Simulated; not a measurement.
# Quasiparticle gap of HfS2/HfS2/HfS2 (1T multilayer), part 2 of 3

How far does one-shot GW move the PBE gap of HfS2/HfS2/HfS2 (1T multilayer)?

PBE, then G0W0 on it, plane waves, PAW. Known limits of the many-body steps: finite bands, screening cutoff and k mesh; no spin-orbit coupling in G0W0; screening cutoff under 40 eV in some runs.

So far. Step 2 (Relaxation): The program's warnings for this run: band table not solved further.

## Step 3: Bands along the symmetry lines

Levels along a band path and on the mesh show where this functional puts the band edges.

This step: DFT, PBE, plane waves, PAW; PAW set soft_1.

The cell differs from the one that the last finished run ended in (c 56.600 → 52.100 Å).

Input file input.yaml:

```yaml
crystal:
  lattice:
    - [3.6143115939, 0.0, 0.0]
    - [-1.8071557969, 3.1300856575, 0.0]
    - [0.0, 0.0, 52.1]
  atoms:
    - { symbol: Hf, position: [0.0, 0.0, 0.3890936916] }
    - { symbol: S, position: [0.3333333333, 0.6666666667, 0.4169792864] }
    - { symbol: S, position: [0.6666666667, 0.3333333333, 0.3611506974] }
    - { symbol: Hf, position: [0.0, 0.0, 0.5] }
    - { symbol: S, position: [0.3333333333, 0.6666666667, 0.5278709897] }
    - { symbol: S, position: [0.6666666667, 0.3333333333, 0.4721290103] }
    - { symbol: Hf, position: [0.0, 0.0, 0.6109063084] }
    - { symbol: S, position: [0.3333333333, 0.6666666667, 0.6388493026] }
    - { symbol: S, position: [0.6666666667, 0.3333333333, 0.5830207136] }
  periodic: [true, true, false]
kpoints:
  mp_grid: { grid: [6, 6, 1] }
  band_path:
    path:
      - [0, 0, 0]
      - [0.5, 0, 0]
      - [0.3333333333333, 0.3333333333333, 0]
      - [0, 0, 0]
    npoints: 10
hamiltonian:
  xc: pbe
  pseudopotentials: { kind: paw, paw: { folder: soft_1 } }
scf:
  occupations: { method: fermi_dirac, width: 0.02 }
  n_extra_bands: 7
output:
  eigenvalues: true
  forces: true
  stress: true
  write_density: true
  write_potential: true
  elf: true
  volumetric_format: npy
```

Started as:

```
$ dft run input.yaml --threads 3 --pin off --max-ram 92160MiB --backend cuda --events-out ev --progress --plain --runs-dir out --devices 1 --max-vram 13GiB
```

Numbers of over 12 decimals in the logs are rounded to 6 here.

The log of the run:

```text
[...]
GPUs: using 1 of 1 available (devices: 1).
[...]
GPU FFT provider: cuFFT
GPU libraries: cuBLAS 13.8.2, cuFFT 12.4.0, cuSOLVER 12.3.4
Crystal: 9 atoms, lattice volume = 589.413 Å³
Basis set: ecut = 420 eV, 11395 PW (Γ), exchange–correlation on 50×50×720 points (8 copies of the dense FFT grid, shifted against one another)
Bands: 64, of which v1, the nominal top of the filled ones, is band 57 counted from 1 (56 counted from 0)
Symmetry: 12 space group operations
[...]
k-points: 7 of 36
[...]
GPU buffer pool allocated for 225000 grid points (all kernels)
[...]
SCF iter   1: F=—  HF=-52595.594135 eV  |F-HF|=—  |Δ(HF+E_count)|=         —  Δρ=3.09e-2  dr2=8.92e0  ethr=3.10e-3  ⟨swp⟩=15.6  Hψ=2920  notcnv=0
[...]
SCF iter  10: F=-52592.988992 eV  HF=-52592.988992 eV  |F-HF|=2.94e-8  |Δ(HF+E_count)|=   3.30e-8  Δρ=3.20e-6  dr2=8.12e-8  ethr=8.77e-11  ⟨swp⟩=29.4  Hψ=6626  notcnv=0
SCF 1 converged in 10 iterations: F = -52592.988992 eV  dr2 = 8.12e-8
[...]
NSCF: frozen V_eff on 31 k-points
WARN: The output density's exchange-correlation potential varies sharply where the density is thin. Do not read a vacuum level from v_tot or v_xc, or from such a field of the output density. On a cell that repeats whose density bears no net charge and no dipole along the vacuum's axis use v_es (v_loc + v_h of the components); under efield.dipole_correction with no amplitude use v_es + v_field, which holds any externa [...]
SCF converged after 10 iterations
Free energy (F): -52592.988992 eV
[...]
Internal energy: -52592.988992 eV  (E = F + TS)
E sigma→0 (E₀):  -52592.988992 eV
Fermi energy:    -5.764852 eV
[...]
--- Forces (eV/Å), atoms counted from 1 ---
  atom   1  Hf     0.00000000    -0.00000000    -0.07739255
  atom   2  S      0.00000000    -0.00000000    -0.02732632
  atom   3  S     -0.00000000     0.00000000    -0.08928786
  atom   4  Hf     0.00000000     0.00000000     0.00000000
  atom   5  S      0.00000000    -0.00000000    -0.01108816
  atom   6  S     -0.00000000     0.00000000     0.01108816
  atom   7  Hf    -0.00000000     0.00000000     0.07739255
  atom   8  S      0.00000000    -0.00000000     0.08928786
  atom   9  S      0.00000000     0.00000000     0.02732632
  max |Σ_I F_I| component: 9.25e-18 eV/Å
--- 2D stress c σ (N/m, compression-positive) ---
        4.122741       0.000000       0.000000
        0.000000       4.122741       0.000000
        0.000000       0.000000       0.000000
  P = ½ c Tr σ = 4.1227 N/m
--- Band table (eV; the first three rows and the last of 7) ---
  k-point 0: bands = [... 53 lower, -6.3597, -6.3597, -6.3129, -6.3129, -4.3225, -4.3225, -4.2941, -4.2941, ... 3 higher]
  k-point 1: bands = [... 53 lower, -6.9480, -6.8798, -6.8018, -6.4322, -4.4610, -4.4348, -4.4251, -3.5345, ... 3 higher]
  k-point 2: bands = [... 53 lower, -7.4012, -7.3190, -7.2812, -6.9541, -5.0075, -4.9533, -4.9113, -2.6381, ... 3 higher]
  k-point 6: bands = [... 53 lower, -8.1806, -8.1199, -8.1199, -7.9681, -3.6189, -3.5289, -3.4633, -2.8993, ... 3 higher]
```

The job ended after 7.7 s (1 × NVIDIA H100 80GB HBM3 (shared by 6 runs) with 3 threads of AMD EPYC 7R13 (Zen 3), shared host; peak memory 1.2 GiB; 9 s of CPU time).

Numbers from this step:

* filled bands: 57
* gap: 1.103 eV
* valence top at: Γ
* conduction bottom at: M
* least direct gap: 1.915 eV
* cell height: 52.10 Å
* thickness between outer atoms: 14.47 Å
* ionisation potential (top face): 6.313 eV
* electron affinity (top face): 5.210 eV

Over mesh and path the gap is 1.103 eV, from k = Γ to k = (0.500, 0.000, 0.000). The least direct gap found is 1.915 eV, at k = (0.250, 0.000, 0.000). The program's warnings for this run: xc potential rough in thin density.

The electronic bands at the labelled points (eV, zero at the top of the highest nominally filled band):

```
point  band 54  band 55  band 56  band 57  band 58  band 59  band 60  band 61
    Γ    -0.05    -0.05     0.00     0.00     1.99     1.99     2.02     2.02
    M    -1.23    -1.10    -1.00    -0.94     1.10     1.17     1.21     4.12
    K    -1.87    -1.81    -1.81    -1.66     2.69     2.78     2.85     3.41
    Γ    -0.05    -0.05     0.00     0.00     1.99     1.99     2.02     2.02
```

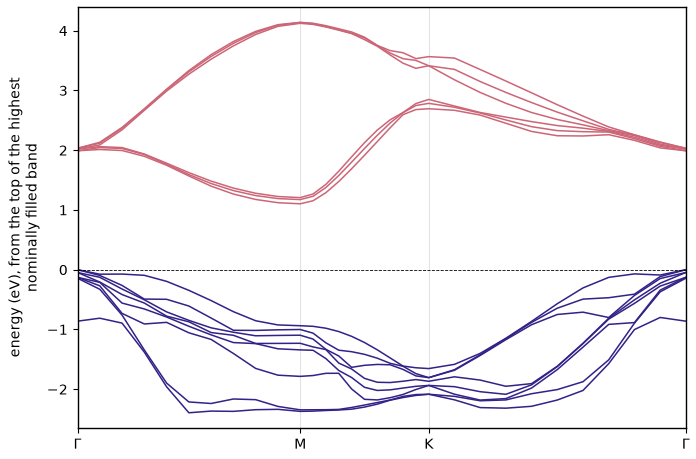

Electronic bands along the path; lines of filled and empty bands in two colours.

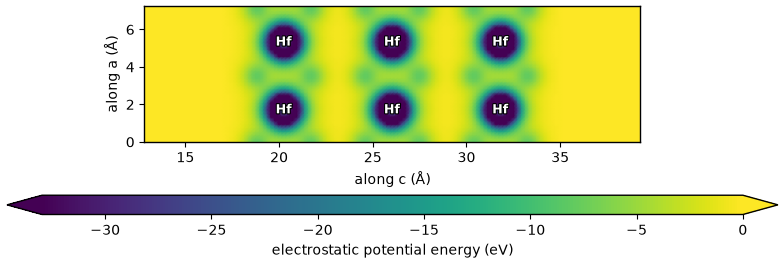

Electrostatic potential energy in the ca plane at fractional y = 0.000, with atoms of Hf within 0.2 Å of it. With pseudopotentials it is smooth inside the atoms' cores, unlike the true potential. The map starts off the cell's origin, so that atoms lie inside it. The far vacuum is left out of the map.

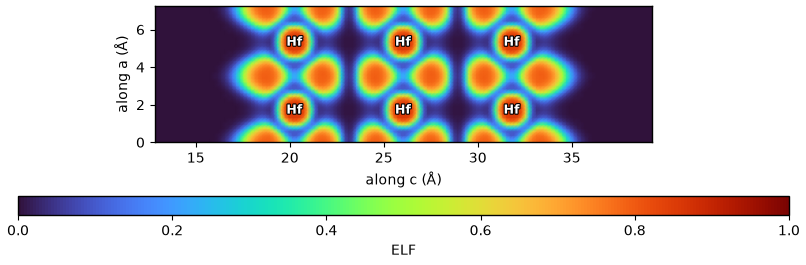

ELF in the ca plane at fractional y = 0.000, with atoms of Hf within 0.2 Å of it. It is the smooth field of the valence electrons, not physical close to the nuclei. The map starts off the cell's origin, so that atoms lie inside it. The far vacuum is left out of the map.

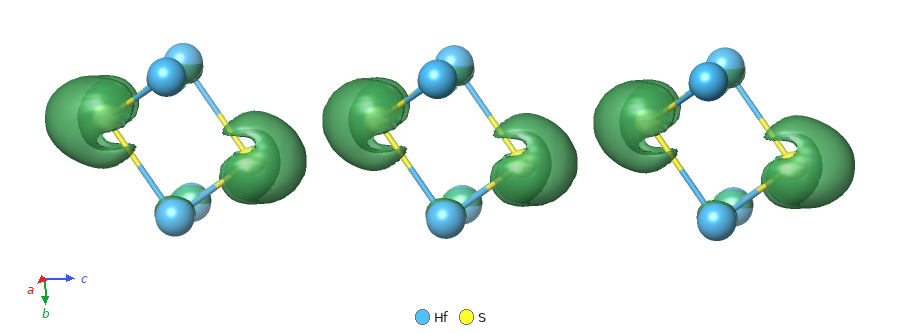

Surface of ELF = 0.84.

## Step 4: G0W0 on the 6×6×1 mesh

G0W0 replaces the xc potential by a self-energy built once from the orbitals of the start. Levels are corrected in the window of bands that the input names, at points of the mesh.

This step: G0W0 on PBE, plane waves, PAW; PAW set soft_1.

input.yaml, the sections that differ from step 3:

```yaml
kpoints:
  mp_grid: { grid: [6, 6, 1] }
scf:
  occupations: { method: fixed }
  convergence: { dr2_threshold: 1.0e-10 }
gw:
  n_empty_bands: 783
  ecut_chi: 70.0
  qp_bands: [v3, c3]
  qp_kpoints: band_edges
  screening: { model: contour_deformation }
# crystal, hamiltonian: as in step 3
# output: removed
```

The log of the run:

```text
GPUs: using 1 of 1 available (devices: 1).
[...]
GPU FFT provider: cuFFT
GPU libraries: cuBLAS 13.8.2, cuFFT 12.4.0, cuSOLVER 12.3.4
Crystal: 9 atoms, lattice volume = 589.413 Å³
Basis set: ecut = 420 eV, 11395 PW (Γ)
Bands: 69, of which v1, the nominal top of the filled ones, is band 57 counted from 1 (56 counted from 0)
Symmetry: 12 space group operations
[...]
k-points: 7 of 36
[...]
GPU buffer pool allocated for 225000 grid points (all kernels)
[...]
SCF iter   1: F=—  HF=-52595.586385 eV  |F-HF|=—  |Δ(HF+E_count)|=         —  Δρ=3.07e-2  dr2=8.85e0  ethr=3.10e-3  ⟨swp⟩=7.0  Hψ=2337  notcnv=0  defer=59
[...]
SCF iter  15: F=-52592.989100 eV  HF=-52592.989100 eV  |F-HF|=3.93e-10  |Δ(HF+E_count)|=  4.37e-10  Δρ=4.25e-8  dr2=1.09e-11  ethr=1.00e-12  ⟨swp⟩=4.0  Hψ=1408  notcnv=0
SCF 1 converged in 15 iterations: F = -52592.989100 eV  dr2 = 1.09e-11
[...]
the band table was solved once the SCF had ended and its energy, with any forces and stress, was formed, with the checks that follow a solve (2605 applications of the Hamiltonian). They found nothing against the state; the energy, forces and stress were not computed again (output.eigenvalues in the input reference)
[...]
WARN: eigensolver did not converge (k=3): 2 band(s) unlocked after 6 eigensolves, warm-restarted (20 sweeps on the last) at ethr=1.36e-11 eV (storage-precision floor; scheduled 1.00e-12 eV) (lowest unlocked band 843, counted from 0; max residual 2.19e-4 eV among the unlocked bands, 2.19e-4 eV over every band; other slots of this pass that fall short are told together in one closing line; warning suppressed until the next SCF loop or pass starts)
G₀W₀ screening: q 1/7
[... further progress lines ...]
SCF converged after 15 iterations
Free energy (F): -52592.989100 eV
[...]
Internal energy: -52592.989100 eV  (E = F + TS)
E sigma→0 (E₀):  -52592.989100 eV
Fermi energy:    -6.312496 eV
[...]
--- Band table (eV; the first three rows and the last of 7) ---
  k-point 0: bands = [... 53 lower, -6.3593, -6.3593, -6.3125, -6.3125, -4.3222, -4.3222, -4.2937, -4.2937, ... 8 higher]
  k-point 1: bands = [... 53 lower, -6.9476, -6.8794, -6.8014, -6.4318, -4.4606, -4.4343, -4.4247, -3.5342, ... 8 higher]
  k-point 2: bands = [... 53 lower, -7.4008, -7.3186, -7.2808, -6.9537, -5.0072, -4.9529, -4.9109, -2.6377, ... 8 higher]
  k-point 6: bands = [... 53 lower, -8.1802, -8.1195, -8.1195, -7.9678, -3.6185, -3.5284, -3.4629, -2.8990, ... 8 higher]
--- G₀W₀: contour deformation, 7 samples at zero and on the imaginary axis and 1 off it, 36 q-points, 783 empty bands' worth ---
  eigenvalues of the whole cell's RPA ε∞ on this k-mesh (on a slab, of 1 + 4πα/V) = 1.2672, 4.6436, 4.6436; static W/v taken at q = 0 is 0.349654
  band pass: the eigensolver left bands unlocked in 1 slot; of largest residual, k=3: 1 band unlocked, the lowest band 844 (counted from 1), max residual 8.17e-5 eV over all its bands; `*` marks the rows of those k-points, and any row can be off: every row's sums read bands of every k-point
  gw.qp_kpoints: band_edges: 4 of 7 stored k-points solved, in 1 pass; an edge of the gap read off the rows below is read off those points alone
    valence top: of the k-points left out ik 4 came nearest to being solved in a further pass, in band 57 (counted from 1, as in the quasiparticle table): it holds the edge there only if its correction is more favourable than any solved in that band by at least 0.566 eV; those differ by 0.068 eV
    conduction bottom: of the k-points left out ik 5 came nearest to being solved in a further pass, in band 58 (counted from 1, as in the quasiparticle table): it holds the edge there only if its correction is more favourable than any solved in that band by at least 0.875 eV; those differ by 0.131 eV
    ik  band        ε_KS         Σx   Σc(E_QP)       V_xc       Z   E_QP_lin       E_QP  E_QP is
     0    55     -6.3593   -18.6298     1.9049   -16.3398  0.7372    -6.7481    -6.7444  root
     0    56     -6.3125   -18.6690     1.8937   -16.4075  0.7399    -6.6835    -6.6803  root
     0    57     -6.3125   -18.6690     1.8937   -16.4075  0.7399    -6.6835    -6.6803  root
     0    58     -4.3222   -10.7344    -4.4918   -15.8553  0.7454    -3.6811    -3.6932  root
     0    59     -4.3222   -10.7344    -4.4918   -15.8553  0.7454    -3.6811    -3.6932  root
     0    60     -4.2937   -10.7716    -4.4847   -15.9098  0.7417    -3.6265    -3.6403  root
     1    55     -6.8794   -18.1890     1.8469   -15.9597  0.7362    -7.2657    -7.2619  root
     1    56     -6.8014   -17.9999     2.1466   -15.4194  0.7268    -7.2409    -7.2353  root
     1    57     -6.4318   -18.2415     2.0124   -15.8647  0.7334    -6.7996    -6.7962  root
     1    58     -4.4606   -10.4728    -4.2434   -15.2940  0.7472    -3.8732    -3.8829  root
     1    59     -4.4343   -10.4788    -4.2580   -15.3372  0.7434    -3.8229    -3.8340  root
     1    60     -4.4247   -10.4768    -4.2710   -15.3404  0.7441    -3.8214    -3.8322  root
     2    55     -7.3186   -18.4254     2.2004   -15.7786  0.7311    -7.7711    -7.7651  root
     2    56     -7.2808   -17.9972     2.3367   -15.2036  0.7181    -7.7451    -7.7376  root
     2    57     -6.9537   -18.2442     2.2019   -15.6405  0.7274    -7.3602    -7.3555  root
     2    58     -5.0072   -10.0780    -3.9648   -14.5612  0.7511    -4.4819    -4.4887  root
     2    59     -4.9529   -10.1660    -3.9143   -14.6249  0.7475    -4.4004    -4.4083  root
     2    60     -4.9109   -10.3091    -3.8999   -14.7436  0.7487    -4.3689    -4.3764  root
     3    55     -7.4093   -18.6136     2.3896   -15.7326  0.7263    -7.9082    -7.9007  root *
     3    56     -7.3136   -18.6910     2.3608   -15.8617  0.7310    -7.7886    -7.7820  root *
     3    57     -7.2504   -18.2273     2.3192   -15.4758  0.7245    -7.6887    -7.6827  root *
     3    58     -5.2097   -10.2123    -3.7789   -14.4893  0.7512    -4.7057    -4.7117  root *
     3    59     -5.1391   -10.3423    -3.7305   -14.6018  0.7472    -4.6028    -4.6100  root *
     3    60     -5.1064   -10.3972    -3.7355   -14.6491  0.7490    -4.5834    -4.5900  root *
```

It took 42 s on 1 × NVIDIA H100 80GB HBM3 (shared by 6 runs) with 3 threads; peak memory 3.1 GiB; 67 s of CPU time.

This step gave:

```
bands summed                                    : 840
plane waves in the screening matrix             : 845
q-points in the mesh                            : 36
G0W0 gap over the corrected points              : 1.969 eV
k of the valence top                            : 0, 0, 0
k of the conduction bottom                      : 0, -0.5, 0
starting gap on the mesh                        : 1.103 eV
Z at the valence top                            : 0.7399
Z at the conduction bottom                      : 0.7512
least direct G0W0 gap over the corrected points : 2.867 eV
```

Over 4 of 7 irreducible mesh points the G0W0 gap is 1.969 eV, from k = Γ to k = (0.000, -0.500, 0.000). The PBE gap of this run on the mesh is 1.103 eV. The two states that bound the G0W0 gap lie that far apart at the start, so the correction of the gap is 1.969 − 1.103 = +0.866 eV. The program's warnings for this run: eigensolver not converged.

Labels follow the order of the start: v1 is the top filled band, c1 the lowest empty one; levels that stay degenerate share a row, the window can cut a multiplet, doubted levels are not marked in this list, bands outside the window were not corrected, and the list may be a part of the corrected levels. The levels before and after the correction (eV, zero at the valence-band top of each column):

```
           conduction bottom  valence top
Kohn-Sham               1.10         0.00
     G0W0               1.97         0.00
```

```csv
,level,occupation,energy (eV)
Kohn-Sham,Γ v3,2,-0.047
Kohn-Sham,Γ v2-v1,2,0.000
Kohn-Sham,Γ c1-c2,0,1.990
Kohn-Sham,Γ c3,0,2.019
Kohn-Sham,(0 -0.5 0) v3,2,-1.097
Kohn-Sham,(0 -0.5 0) v2,2,-1.001
Kohn-Sham,(0 -0.5 0) v1,2,-0.938
Kohn-Sham,(0 -0.5 0) c1,0,1.103
Kohn-Sham,(0 -0.5 0) c2,0,1.173
Kohn-Sham,(0 -0.5 0) c3,0,1.206
G0W0,Γ v3,2,-0.064
G0W0,Γ v2-v1,2,0.000
G0W0,Γ c1-c2,0,2.987
G0W0,Γ c3,0,3.040
G0W0,(0 -0.5 0) v3,2,-1.220
G0W0,(0 -0.5 0) v2,2,-1.102
G0W0,(0 -0.5 0) v1,2,-1.002
G0W0,(0 -0.5 0) c1,0,1.969
G0W0,(0 -0.5 0) c2,0,2.070
G0W0,(0 -0.5 0) c3,0,2.090
```

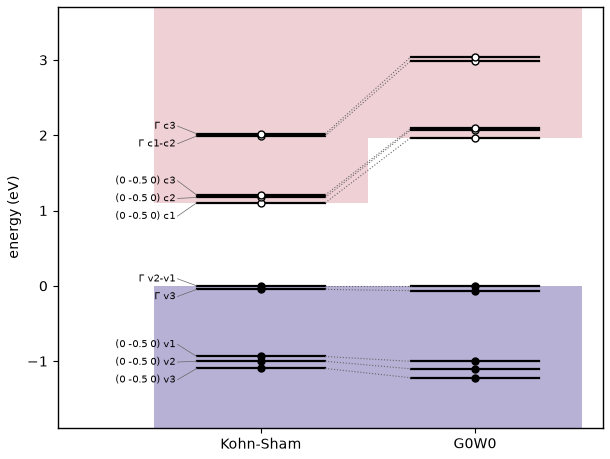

Levels before and after the correction. Shaded: valence and conduction bands. Filled marks are occupied levels, open marks empty ones.

The parts of the quasiparticle energy for the two states that bound the G0W0 gap, in eV on the run's own scale (QP = start + Σx + Σc − Vxc, with Σc at the quasiparticle energy):

```csv
edge,k,band,start,Σx,Σc,Vxc,Z,QP
valence top,Γ,56,−6.312,−18.669,1.894,−16.407,0.740,−6.680
conduction bottom,"(0.000, -0.500, 0.000)",58,−5.210,−10.212,−3.779,−14.489,0.751,−4.712
```

(Continued in part 3 of 3.)

[Paths, hosts, dates, memory and timing lines, banners, echoed tables and standing remarks are left out of the program output.]

[Logs are printed without paths, hosts, clocks, repeated set-up lines and the standing remarks that a program may print on its own settings, such as how far it seeks lower states.]

[Runs of the session that timed out or met a known fault of the program may be left out.]

[Cells called generated may have been cut or substituted from an entry of the Crystallography Open Database or the Materials Project.]

[Hosts, paths, dates, database ids (printed as entryN), source tags and the programs' standing remarks are cut or masked in the printed files.]
